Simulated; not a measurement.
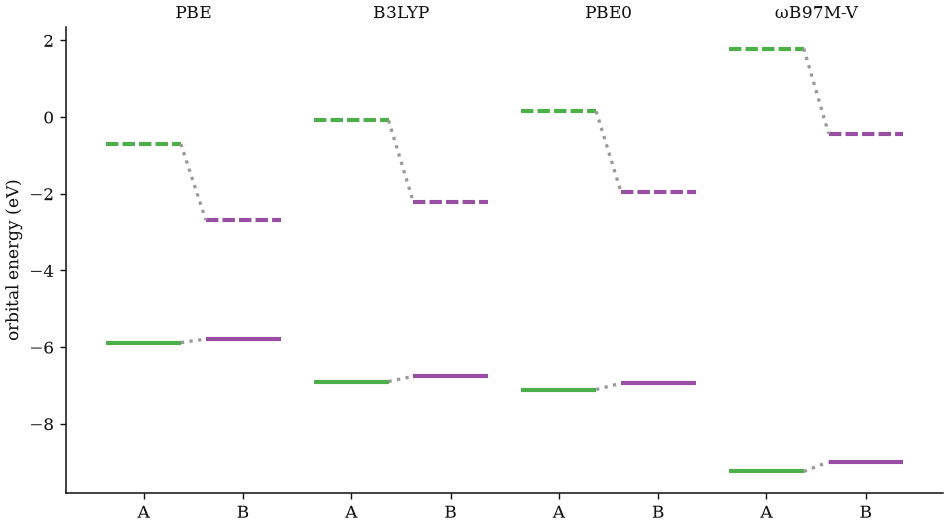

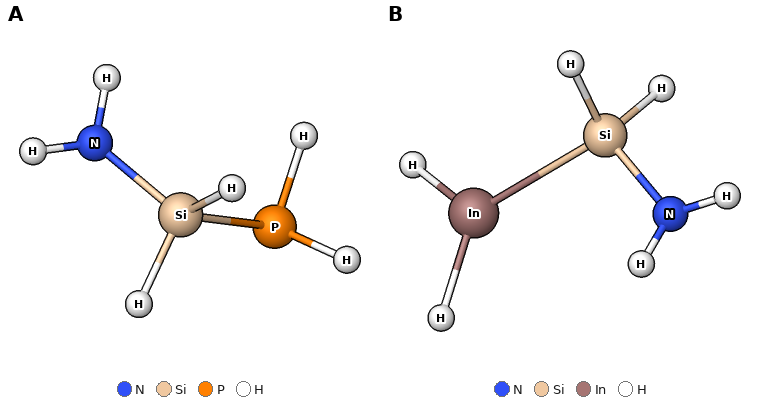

One change: A, SiPNH₆ (SMILES N[SiH2]P), becomes B, InSiNH₆ (SMILES N[SiH2][InH2]). PH₂ on Si is replaced by InH₂. HOMO (solid) and LUMO (dashed) computed in def2-TZVPP at PBE0-D4/def2-TZVP geometries, both minima by their frequencies, gas phase. Empty levels above zero depend strongly on the basis.

What does the change do to HOMO and LUMO?

Answer. PBE: the HOMO rises by 0.09 eV, the LUMO falls by 1.99 eV, and the separation goes from 5.18 to 3.10 eV. B3LYP: the HOMO rises by 0.14 eV, the LUMO falls by 2.14 eV, and the separation goes from 6.81 to 4.53 eV. PBE0: the HOMO rises by 0.17 eV, the LUMO falls by 2.11 eV, and the separation goes from 7.26 to 4.98 eV. ωB97M-V: the HOMO rises by 0.25 eV, the LUMO falls by 2.22 eV, and the separation goes from 11.03 to 8.56 eV.

Do the functionals agree on the effect?

Answer. They agree on the direction for both levels; the HOMO shift lies between 0.09 and 0.25 eV and the LUMO shift between −2.22 and −1.99 eV, while the separations themselves differ by up to 5.8 eV between functionals.

Caveats: core potentials past krypton; spin-orbit coupling is left out, and with In it can shift these values.
